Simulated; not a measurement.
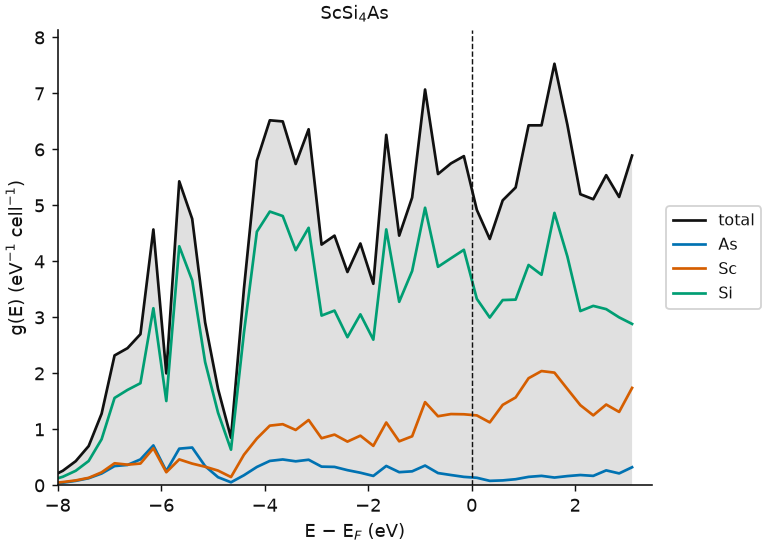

Density of states. Energies are counted from the Fermi level. The partial curves are projected on Löwdin-orthogonalised atomic shells.

The input:

```
crystal:
  lattice:
    - [-3.817633, 3.817633, 3.420981]
    - [3.817633, -3.817633, 3.420981]
    - [3.817633, 3.817633, -3.420981]
  atoms:
    - { symbol: Sc, position: [0.875, 0.125, 0.75] }
    - { symbol: Sc, position: [0.125, 0.875, 0.25] }
    - { symbol: As, position: [0.625, 0.375, 0.25] }
    - { symbol: As, position: [0.375, 0.625, 0.75] }
    - { symbol: Si, position: [0.6322, 0.1989, 0.4333] }
    - { symbol: Si, position: [0.1989, 0.2656, 0.5667] }
    - { symbol: Si, position: [0.2656, 0.1989, 0.0667] }
    - { symbol: Si, position: [0.1989, 0.6322, 0.9333] }
    - { symbol: Si, position: [0.3678, 0.8011, 0.5667] }
    - { symbol: Si, position: [0.8011, 0.3678, 0.0667] }
    - { symbol: Si, position: [0.7344, 0.8011, 0.9333] }
    - { symbol: Si, position: [0.8011, 0.7344, 0.4333] }
  symmetry: { tolerance: 0.0003 }
kpoints:
  mp_grid: { grid: [7, 7, 7], shift: [0, 0, 0] }
  band_path:
    path:
      - [0.0, 0.0, 0.0]
      - [0.0, 0.0, 0.5]
      - [-0.5, 0.5, 0.5]
      - [0.0, 0.0, 0.0]
      - [0.45074881, 0.45074881, -0.45074881]
      - [-0.45074881, 0.54925119, 0.45074881]
      - [-0.5, 0.5, 0.5]
      - [0.0, 0.0, 0.5]
      - [0.25, 0.25, 0.25]
      - [0.0, 0.5, 0.0]
      - [0.0, 0.0, 0.0]
    npoints: 6
magnetization:
  spin_polarized: false
scf:
  occupations: { method: fermi_dirac, width: 0.0334 }
  lower_state_search: "off"
  max_iter: 200
hamiltonian:
  pseudopotentials: { kind: paw }
  xc: r2scan
basis:
  ecutwfc: 500
  fft_grid_basis: typed
output:
  forces: true
  stress: true
  eigenvalues: true
  bader: true
  populations: true
  elf: true
  write_potential: true
  volumetric_format: npy
  dos:
    e_range: [-12, 8]
    de: 0.05
    projected: { site_lists: { As: [As], Sc: [Sc], Si: [Si] } }
checkpoint:
  read: saved_state
```

### What is the density of states at the Fermi level?

It is a metal. The density of states at the Fermi level is about 5.4 per eV and cell (mean within 0.25 eV), or 0.45 per atom.

### What carries the states at the Fermi level?

By projected weight, the states within 0.3 eV of the Fermi level are Si (75 %) and Sc (25 %).

The structure was built from a prototype or by substitution, so it need not be a known phase. The atoms aren't at rest in this cell (largest force 12.8 eV/Å), so the relaxed material can differ. The cell is at 68 GPa in this functional.

Timing: the run behind this (12 atoms in its input) took 5.4 min of wall time on one thread (processor not recorded). The program was a development build.
